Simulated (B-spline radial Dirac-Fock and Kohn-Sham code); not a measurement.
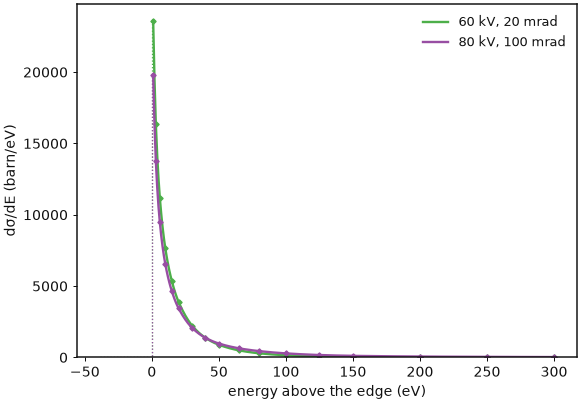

Energy-differential cross section of an inner-shell edge in electron energy loss, for the beam voltage and collection angle in the key. Species: neutral nobelium, P2 (6p1/2) edge at 43.3 eV (a computed orbital energy). The calculation used the first Born approximation on oscillator strengths in a Dirac–Hartree–Slater potential with a Latter tail, continuum alone (no white lines or fine structure) (a radial B-spline solver).

Summarise the result.

The spectrum shows a saw-tooth edge that is largest at threshold: 24000 b/eV just above threshold, 24000 b/eV at most and 3.4 b/eV 300 eV higher, for 60 kV, 20 mrad. Integrated over the first 100 eV that is 274000 b. For 80 kV, 100 mrad the peak is 20000 b/eV.
